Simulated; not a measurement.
**Quasiparticle gap of PtSe2/PtSe2 (1T bilayer)**

Wanted: the fundamental gap of PtSe2/PtSe2 (1T bilayer) with a many-body correction, and what it costs.

Program: an electronic-structure code. Level of theory: PBE, then G0W0 on it, plane waves, PAW. Results are calculated unless marked as measured.

## 1. The structure

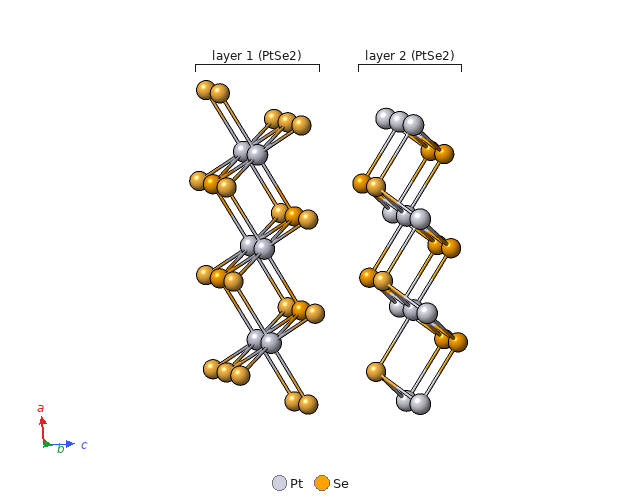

Start, viewed from the side, with the c axis across the page; platinum light grey, selenium orange. 2×1×1 cells are drawn. Some periodic images of atoms are drawn too.

The cell holds 6 atoms: 2 Pt and 4 Se. Its edges and angles: a = 3.722 Å, b = 3.722 Å, c = 39.000 Å, α = 90.0°, β = 90.0°, γ = 120.0°. Regions: layer 1 (PtSe2), 3 atoms (1 Pt and 2 Se); layer 2 (PtSe2), 3 atoms (1 Pt and 2 Se). Vacuum lies along c.

The structure was relaxed with PBE-D3(BJ). The runs that relaxed it are not among those shown. Spin-orbit coupling is left out unless a step names it. The default PAW set here is soft_2. Its files were made with PBE. The Coulomb interaction is cut off across the vacuum.

## 2. Bands along the symmetry lines

The cheap functional maps the bands first; the places of the edges decide which points the dearer methods must see.

This step: DFT, PBE, plane waves, PAW.

input.yaml reads:

```yaml
crystal:
  lattice:
    - [3.7215305215, 0.0, 0.0]
    - [-1.8607652608, 3.2229399726, 0.0]
    - [0.0, 0.0, 39.0]
  atoms:
    - { symbol: Pt, position: [0.0, 0.0, 0.4328472593] }
    - { symbol: Se, position: [0.3333333333, 0.6666666667, 0.4662618763] }
    - { symbol: Se, position: [0.6666666667, 0.3333333333, 0.3989629108] }
    - { symbol: Pt, position: [0.3333333333, 0.6666666667, 0.5671668297] }
    - { symbol: Se, position: [0.0, 0.0, 0.6010370892] }
    - { symbol: Se, position: [0.6666666667, 0.3333333333, 0.5335458039] }
  periodic: [true, true, false]
kpoints:
  mp_grid: { grid: [6, 6, 1] }
  band_path:
    path:
      - [0, 0, 0]
      - [0.5, 0, 0]
      - [0.3333333333333, 0.3333333333333, 0]
      - [0, 0, 0]
    npoints: 10
hamiltonian:
  xc: pbe
scf:
  occupations: { method: fermi_dirac, width: 0.02 }
  n_extra_bands: 6
output:
  eigenvalues: true
  write_density: true
  write_potential: true
  elf: true
  volumetric_format: npy
```

On the command line:

```bash
> dft run input.yaml --threads 8 --pin off --max-ram 17510MiB --backend cpu --events-out ev --progress --plain --runs-dir out
```

Numbers of over 12 decimals in the logs are rounded to 6 here.

The log of the run:

```text
scf.n_extra_bands = 6 over 50 filled bands (N_el = 100.0): the run solves 56 bands
Engine: dft, aarch64-unknown-linux-gnu
Pseudopotentials: kind: paw
Pseudopotential: Pt, paw, valence charge 18, recommended cutoff 420 eV (normal), Pt.paw
Pseudopotential: Se, paw, valence charge 16, recommended cutoff 420 eV (normal), Se.paw
Functional definition: PBE
  parameter kappa = 0.804
  parameter beta = 0.066725
  exchange = pbe_x(kappa = kappa, mu = beta*pi^2/3)
  correlation = pbe_c(beta = beta)
Crystal: 6 atoms, lattice volume = 467.777 Å³
Basis set: ecut = 420 eV, 9215 PW (Γ)
Bands: 56, of which v1, the nominal top of the filled ones, is band 50 counted from 1 (49 counted from 0)
Symmetry: 6 space group operations
Space group: P3m1 (ITA 156), of the structure as read, at distance tolerance 7.8e-5 Å
k-points: 7 of 36 (time reversal used)
Non-local potential: Pt, projectors of the file, l = 0: 3, l = 1: 2, l = 2: 2, l = 3: 1
Non-local potential: Se, projectors of the file, l = 0: 2, l = 1: 2, l = 2: 3, l = 3: 1
PAW form: soft (Blöchl's): semilocal exchange-correlation on the pseudo side does not see the compensation charge
PAW one-centre angular grid: Pt, 590 points (default); XC on 64 Gauss nodes
PAW one-centre angular grid: Se, 590 points (default); XC on 64 Gauss nodes
Initial density: superposition of atomic densities (neutral atoms: chi_scale 0, normalization atom), corrected by the library's trained network
Initial wavefunctions: pseudopotential atomic-orbital guess
Functional: x = pbe(κ = 0.804, μ = 0.219515), c = pbe(β = 0.066725)
SCF iter   1: F=—  HF=-46924.644596 eV  |F-HF|=—  |Δ(HF+E_count)|=         —  Δρ=1.60e-3  dr2=2.84e-2  ethr=1.77e-3  ⟨swp⟩=13.4  Hψ=2289  notcnv=0
preconditioner: auto → Resta (q_TF=auto, 2.110 Å⁻¹)  ε∞=3.0  [insulator: Δε(μ)=0.892 eV  Ē_g=8.021 eV  σ=0.020 eV  W_gap=1.00  n_scr=92 (ndim 8)  ℏωp=11.4 eV  f_vac=0.715  D(μ)=0.00/eV (n_scr^D=0)  ε∞_Penn≈3.0  vacuum switching on, ρ_ref=4.7e-3 e/Å³]
SCF iter   2: F=—  HF=-46924.644555 eV  |F-HF|=—  |Δ(HF+E_count)|=   4.08e-5  Δρ=1.25e-3  dr2=8.27e-2  ethr=2.84e-5  ⟨swp⟩=4.1  Hψ=891  notcnv=0  defer=10
SCF iter   3: F=—  HF=-46924.641007 eV  |F-HF|=—  |Δ(HF+E_count)|=   3.55e-3  Δρ=6.57e-4  dr2=1.63e-2  ethr=2.84e-5  ⟨swp⟩=3.7  Hψ=581  notcnv=0  defer=10
SCF iter   4: F=—  HF=-46924.640428 eV  |F-HF|=—  |Δ(HF+E_count)|=   5.78e-4  Δρ=3.72e-4  dr2=8.53e-4  ethr=1.63e-5  ⟨swp⟩=2.1  Hψ=571  notcnv=0  defer=10
SCF iter   5: F=—  HF=-46924.640529 eV  |F-HF|=—  |Δ(HF+E_count)|=   1.01e-4  Δρ=1.37e-4  dr2=2.47e-4  ethr=8.53e-7  ⟨swp⟩=2.9  Hψ=598  notcnv=0  defer=10
SCF iter   6: F=—  HF=-46924.640546 eV  |F-HF|=—  |Δ(HF+E_count)|=   1.68e-5  Δρ=5.64e-5  dr2=3.70e-5  ethr=2.47e-7  ⟨swp⟩=2.9  Hψ=566  notcnv=0  defer=10
SCF iter   7: F=—  HF=-46924.640661 eV  |F-HF|=—  |Δ(HF+E_count)|=   1.15e-4  Δρ=2.90e-5  dr2=4.32e-6  ethr=3.70e-8  ⟨swp⟩=2.7  Hψ=562  notcnv=0  defer=10
SCF iter   8: F=—  HF=-46924.640665 eV  |F-HF|=—  |Δ(HF+E_count)|=   4.51e-6  Δρ=1.25e-5  dr2=1.29e-6  ethr=4.32e-9  ⟨swp⟩=3.0  Hψ=675  notcnv=0  defer=10
SCF iter   9: F=—  HF=-46924.640666 eV  |F-HF|=—  |Δ(HF+E_count)|=   7.46e-7  Δρ=5.40e-6  dr2=1.97e-7  ethr=1.29e-9  ⟨swp⟩=3.0  Hψ=579  notcnv=0  defer=10
SCF iter  10: F=-46924.640666 eV  HF=-46924.640666 eV  |F-HF|=3.67e-8  |Δ(HF+E_count)|=   2.31e-7  Δρ=1.76e-6  dr2=1.36e-8  ethr=1.00e-10  ⟨swp⟩=13.0  Hψ=1189  notcnv=0
SCF 1 converged in 10 iterations: F = -46924.640666 eV  dr2 = 1.36e-8
  greatest PAW one-centre occupation: 1.000 electrons in one spin orbital (limit 2), on the Pt atom at site 0 (counted from 0), in its partial waves of l = 0
NSCF: frozen V_eff on 31 k-points
WARN: The output density's exchange-correlation potential varies sharply where the density is thin. Do not read a vacuum level from v_tot or v_xc, or from such a field of the output density. On a cell that repeats whose density bears no net charge and no dipole along the vacuum's axis use v_es (v_loc + v_h of the components); under efield.dipole_correction with no amplitude use v_es + v_field, which holds any externa [...]
SCF converged after 10 iterations
Free energy (F): -46924.640666 eV
Harris-Foulkes:  -46924.640666 eV  (|F-HF|=3.67e-8)
Internal energy: -46924.640666 eV  (E = F + TS)
E sigma→0 (E₀):  -46924.640666 eV
Fermi energy:    -4.721363 eV
--- Per-component energies (eV) ---
  E_band       = -3699.423987
  E_kinetic    = 1747.617334
  E_local      = -500886.989150  (includes V_loc(G=0)·N_el)
  E_nonlocal   = -1981.435549
  E_hartree    = 249062.945712
  E_xc         = -940.262715
  E_vxc        = -998.246246  (∫ρ·V_xc dr)
  E_paw        = -26555.576918  (= ΣΔE_a)
  E_vpaw       = 293.743049  (= ΣTr[D̂ρ^β])
  E_aug_tail   = -0.001952  (compensation charges beyond the density's cutoff)
  E_ewald      = 232629.062573
  E_smearing   = -0.000000  (= −TS)
  E_closure    = -0.000000  (closes the sum)
  Σ components = -46924.640666   (vs F -46924.640666, Δ=0.00e0)
--- Band table (eV; the first three rows and the last of 7) ---
  k-point 0: bands = [... 46 lower, -5.8947, -5.6521, -5.6521, -5.2807, -2.9323, -2.9323, -2.6342, -2.6342, ... 2 higher]
  k-point 1: bands = [... 46 lower, -5.9731, -5.8557, -5.6989, -5.1622, -4.0495, -3.7266, -3.2893, -2.8974, ... 2 higher]
  k-point 2: bands = [... 46 lower, -6.7248, -6.4762, -6.4541, -6.0537, -4.1697, -3.4042, -3.3954, -2.8880, ... 2 higher]
  k-point 6: bands = [... 46 lower, -6.9152, -6.7134, -6.5378, -6.5266, -4.3020, -3.9970, -3.8878, -3.3527, ... 2 higher]
```

Elapsed: 7.3 s, on 8 threads of Arm Neoverse V2, shared host; peak memory 1.6 GiB.

Numbers from this step:

| Property | Result |
| --- | --- |
| filled bands | 50 |
| gap | 0.4415 eV |
| valence top at | k = (0.067, 0.067, 0.000) |
| conduction bottom at | k = (0.250, 0.000, 0.000) |
| least direct gap | 1.077 eV |
| cell height | 39.00 Å |
| thickness between outer atoms | 7.881 Å |
| ionisation potential (top face) | 4.901 eV |
| electron affinity (top face) | 4.460 eV |

The gap is indirect, with the least direct gap 0.64 eV higher.

The electronic bands at the labelled points (eV, zero at the top of the highest nominally filled band):

| point | band 47 | band 48 | band 49 | band 50 | band 51 | band 52 | band 53 | band 54 |
| --- | --- | --- | --- | --- | --- | --- | --- | --- |
| Γ | -0.95 | -0.70 | -0.70 | -0.33 | 2.02 | 2.02 | 2.32 | 2.32 |
| M | -2.65 | -2.46 | -2.37 | -1.96 | 1.52 | 1.63 | 1.75 | 2.20 |
| K | -1.97 | -1.76 | -1.59 | -1.58 | 0.65 | 0.95 | 1.06 | 1.60 |
| Γ | -0.95 | -0.70 | -0.70 | -0.33 | 2.02 | 2.02 | 2.32 | 2.32 |

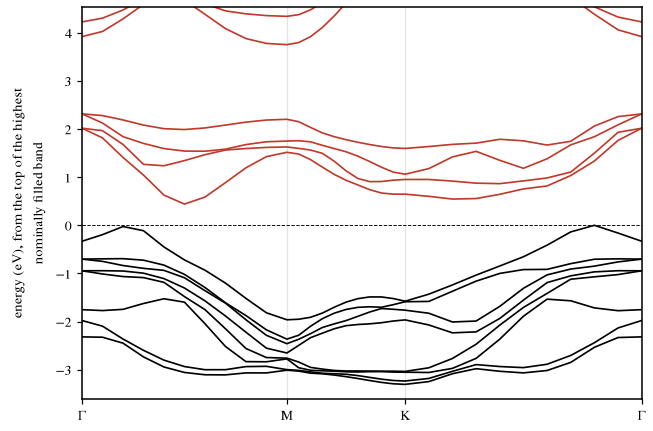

Electronic bands along the path; lines of filled and empty bands in two colours.

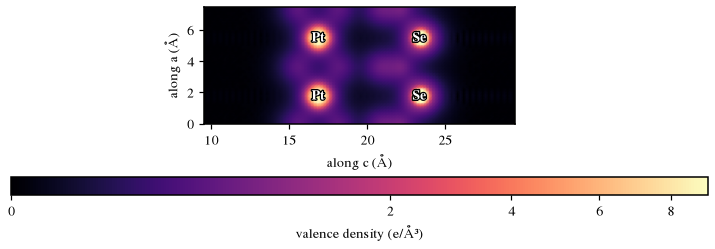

Valence density in the ca plane at fractional y = 0.000, with atoms of Pt and Se within 0.2 Å of it. It is the smooth field of the valence electrons, not physical close to the nuclei. The map starts off the cell's origin, so that atoms lie inside it. The colour scale is stretched toward low values. The far vacuum is left out of the map.

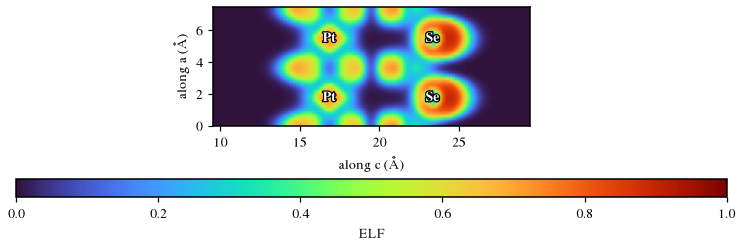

ELF in the ca plane at fractional y = 0.000, with atoms of Pt and Se within 0.2 Å of it. It is the smooth field of the valence electrons, not physical close to the nuclei. The map starts off the cell's origin, so that atoms lie inside it. The far vacuum is left out of the map.

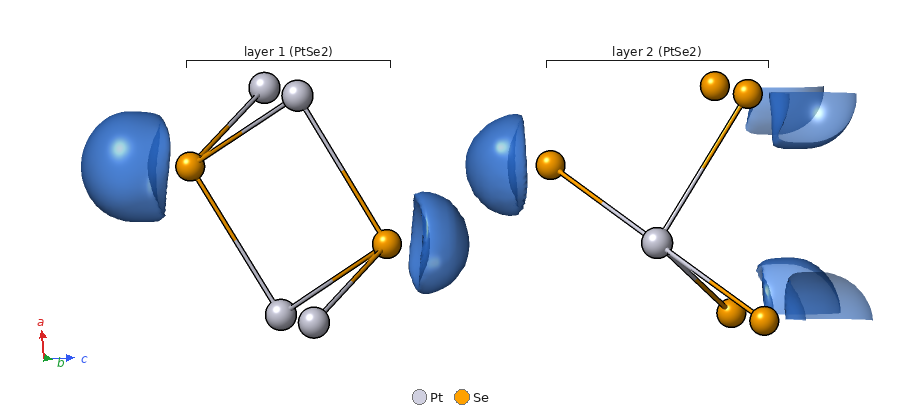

Surface of ELF = 0.81. Bonds to atoms that aren't drawn are left out.

## 3. G0W0 on the 6×6×1 mesh

Now the one-shot GW correction: screening in the RPA, then the self-energy of the levels asked for.

This step: G0W0 on PBE, plane waves, PAW.

input.yaml, the sections that differ from step 2:

```yaml
kpoints:
  mp_grid: { grid: [6, 6, 1] }
scf:
  occupations: { method: fixed }
  convergence: { dr2_threshold: 1.0e-10 }
gw:
  n_empty_bands: 689
  ecut_chi: 75.0
  qp_bands: [v2, c2]
  qp_kpoints: band_edges
  screening: { model: contour_deformation }
# crystal, hamiltonian: as in step 2
# output: removed
```

The log of the run:

```text
[...]
Crystal: 6 atoms, lattice volume = 467.777 Å³
Basis set: ecut = 420 eV, 9215 PW (Γ)
Bands: 60, of which v1, the nominal top of the filled ones, is band 50 counted from 1 (49 counted from 0)
Symmetry: 6 space group operations
[...]
k-points: 7 of 36 (time reversal used)
[...]
SCF iter   1: F=—  HF=-46924.644257 eV  |F-HF|=—  |Δ(HF+E_count)|=         —  Δρ=1.60e-3  dr2=2.86e-2  ethr=1.77e-3  ⟨swp⟩=7.3  Hψ=1803  notcnv=0  defer=52
[...]
SCF iter  15: F=-46924.640666 eV  HF=-46924.640666 eV  |F-HF|=2.91e-11  |Δ(HF+E_count)|=  5.82e-11  Δρ=3.52e-8  dr2=1.69e-11  ethr=1.00e-12  ⟨swp⟩=22.4  Hψ=2451  notcnv=0
SCF 1 converged in 15 iterations: F = -46924.640666 eV  dr2 = 1.69e-11
[...]
NSCF: frozen V_eff on 7 k-points
G₀W₀ screening: q 1/7
[... further progress lines ...]
SCF converged after 15 iterations
Free energy (F): -46924.640666 eV
[...]
Internal energy: -46924.640666 eV  (E = F + TS)
E sigma→0 (E₀):  -46924.640666 eV
Fermi energy:    -5.162324 eV
[...]
--- Band table (eV; the first three rows and the last of 7) ---
  k-point 0: bands = [... 46 lower, -5.8948, -5.6522, -5.6522, -5.2808, -2.9324, -2.9324, -2.6343, -2.6343, ... 6 higher]
  k-point 1: bands = [... 46 lower, -5.9732, -5.8558, -5.6990, -5.1623, -4.0495, -3.7267, -3.2894, -2.8975, ... 6 higher]
  k-point 2: bands = [... 46 lower, -6.7249, -6.4763, -6.4541, -6.0537, -4.1698, -3.4043, -3.3955, -2.8881, ... 6 higher]
  k-point 6: bands = [... 46 lower, -6.9153, -6.7135, -6.5379, -6.5267, -4.3021, -3.9971, -3.8879, -3.3528, ... 6 higher]
  ° read free of the cell's end (the report's vacuum.weakly_bound_levels)
  °? not known for the slab's own: over its row's bound_up_to_ev there, or no deeper under its free states than its continued_xc_part_ev in size
--- G₀W₀: contour deformation, 7 samples at zero and on the imaginary axis and 1 off it, 36 q-points, 689 empty bands' worth ---
  eigenvalues of the whole cell's RPA ε∞ on this k-mesh (on a slab, of 1 + 4πα/V) = 1.2480, 6.2910, 6.2910; static W/v taken at q = 0 is 0.334682
  bands read: the sum over 739 bands ends inside a degenerate multiplet in 1 slot, whose members it reads at an even weight; the widest, k=0: bands 739 to 740 (counted from 1) at 1/2 each
  gw.qp_kpoints: band_edges: 6 of 7 stored k-points solved, in 1 pass; an edge of the gap read off the rows below is read off those points alone
    valence top: of the k-points left out ik 3 came nearest to being solved in a further pass, in band 50 (counted from 1, as in the quasiparticle table): it holds the edge there only if its correction is more favourable than any solved in that band by at least 1.751 eV; those differ by 0.085 eV
    conduction bottom: of the k-points left out ik 3 came nearest to being solved in a further pass, in band 51 (counted from 1, as in the quasiparticle table): it holds the edge there only if its correction is more favourable than any solved in that band by at least 0.818 eV; those differ by 0.072 eV
    ik  band        ε_KS         Σx   Σc(E_QP)       V_xc       Z   E_QP_lin       E_QP  E_QP is
     0    49     -5.6522   -17.6768     1.3170   -16.1314  0.7167    -5.8826    -5.8806  root
     0    50     -5.2808   -16.5167     0.8399   -15.4801  0.7193    -5.4788    -5.4775  root
     0    51     -2.9324   -17.0699    -2.8588   -20.3588  0.6920    -2.4917    -2.5023  root
     0    52     -2.9324   -17.0699    -2.8588   -20.3588  0.6920    -2.4917    -2.5023  root
     1    49     -5.6990   -19.4329     1.7095   -17.4986  0.7163    -5.9259    -5.9239  root
     1    50     -5.1623   -19.0766     1.1847   -17.7483  0.7202    -5.3066    -5.3060  root
     1    51     -4.0495   -16.4820    -2.4452   -19.2856  0.7229    -3.6864    -3.6912  root
     1    52     -3.7267   -16.0566    -2.6552   -19.0826  0.7171    -3.3487    -3.3559  root
     2    49     -6.4541   -21.1870     2.4065   -18.5345  0.7015    -6.7024    -6.7002  root
     2    50     -6.0537   -20.5186     2.1523   -18.1379  0.7036    -6.2845    -6.2821  root
     2    51     -4.1698   -17.0226    -2.5554   -19.9769  0.7191    -3.7648    -3.7710  root
     2    52     -3.4043   -16.1139    -3.0424   -19.5573  0.6940    -2.9978    -3.0034  root
     4    49     -5.8697   -19.2168     1.8499   -17.1138  0.7083    -6.1254    -6.1228  root
     4    50     -5.6029   -20.3814     1.8104   -18.3787  0.7144    -5.7966    -5.7952  root
     4    51     -4.1938   -15.9369    -2.6512   -18.9622  0.7210    -3.8143    -3.8197  root
     4    52     -4.0268   -16.3633    -2.7086   -19.4725  0.7185    -3.6196    -3.6263  root
     5    49     -6.4077   -22.2969     2.6941   -19.3582  0.6979    -6.6551    -6.6522  root
     5    50     -6.2538   -22.5083     2.6442   -19.6381  0.7008    -6.4824    -6.4799  root
     5    51     -4.1642   -16.2866    -2.6908   -19.3604  0.7186    -3.7755    -3.7813  root
     5    52     -3.8480   -16.1929    -2.8879   -19.4818  0.7114    -3.4386    -3.4470  root
     6    49     -6.5379   -24.5291     3.2295   -21.0795  0.6953    -6.7604    -6.7579  root
     6    50     -6.5267   -24.6000     3.2799   -21.0958  0.6910    -6.7535    -6.7510  root
     6    51     -4.3021   -16.6256    -2.7485   -19.7841  0.7187    -3.8855    -3.8921  root
     6    52     -3.9971   -15.9020    -2.9907   -19.2842  0.7124    -3.5986    -3.6057  root
```

Run time: 11 min. Hardware: 8 threads; peak memory 14 GiB; 86 min of CPU time.

Numbers from this step:

```yaml
bands_summed: 739
plane_waves_in_the_screening_matrix: 721
q_points_in_the_mesh: 36
g0w0_gap_on_the_mesh: 1.414 eV
k_of_the_valence_top: 0, 0.1667, 0
k_of_the_conduction_bottom: 0.3333, 0.3333, 0
starting_gap_on_the_mesh: 0.8602 eV
z_at_the_valence_top: 0.7202
z_at_the_conduction_bottom: 0.7187
least_direct_g0w0_gap_on_the_computed_points: 1.615 eV
```

The gap on the mesh goes from 0.86 eV to 1.41 eV, a correction of +0.55 eV. Between the two edge states, bare exchange in place of the xc potential would open the gap by 4.49 eV, and correlation takes back 3.93 eV. The start differs from the 0.44 eV found before because this mesh misses an edge.

Limits: finite bands, cutoff and mesh; coarse mesh for a sheet; no spin polarisation; d states lean on the start; no spin-orbit coupling. v1 is the top filled band, c1 the lowest empty one. Levels before and after the correction, in eV, zero at the valence-band top of each column:

|  | conduction bottom | valence top |
| --- | --- | --- |
| Kohn-Sham | 0.86 | 0.00 |
| G0W0 | 1.41 | 0.00 |

|  | level | occupation | energy (eV) |
| --- | --- | --- | --- |
| Kohn-Sham | (0 0.167 0) v2 | 2 | -0.537 |
| Kohn-Sham | (0 0.167 0) v1 | 2 | 0.000 |
| Kohn-Sham | (0 0.167 0) c1 | 0 | 1.113 |
| Kohn-Sham | (0 0.167 0) c2 | 0 | 1.436 |
| Kohn-Sham | (0.333 0.333 0) v2 | 2 | -1.376 |
| Kohn-Sham | (0.333 0.333 0) v1 | 2 | -1.364 |
| Kohn-Sham | (0.333 0.333 0) c1 | 0 | 0.860 |
| Kohn-Sham | (0.333 0.333 0) c2 | 0 | 1.165 |
| G0W0 | (0 0.167 0) v2 | 2 | -0.618 |
| G0W0 | (0 0.167 0) v1 | 2 | 0.000 |
| G0W0 | (0 0.167 0) c1 | 0 | 1.615 |
| G0W0 | (0 0.167 0) c2 | 0 | 1.950 |
| G0W0 | (0.333 0.333 0) v2 | 2 | -1.452 |
| G0W0 | (0.333 0.333 0) v1 | 2 | -1.445 |
| G0W0 | (0.333 0.333 0) c1 | 0 | 1.414 |
| G0W0 | (0.333 0.333 0) c2 | 0 | 1.700 |

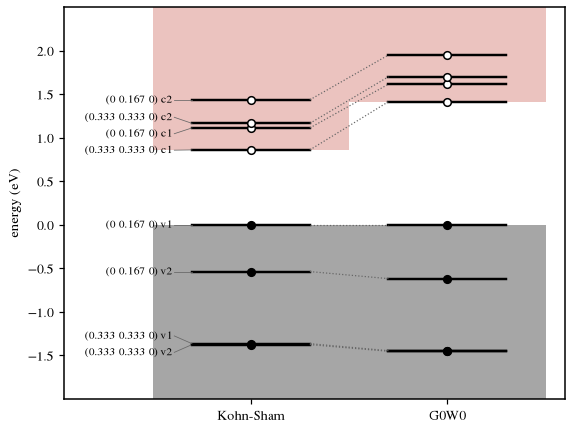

Levels before and after the correction. Shaded: valence and conduction bands. Filled marks are occupied levels, open marks empty ones.

(Continued in part 2 of 2.)

[Paths, hosts, dates, memory and timing lines, banners, echoed tables and standing remarks are left out of the program output.]

[Logs are printed without paths, hosts, clocks, repeated set-up lines and the standing remarks that a program may print on its own settings, such as how far it seeks lower states.]

[Runs of the session that timed out or met a known fault of the program may be left out.]

[Cells called generated may have been cut or substituted from an entry of the Crystallography Open Database or the Materials Project.]

[Hosts, paths, dates, database ids (printed as entryN), source tags and the programs' standing remarks are cut or masked in the printed files.]
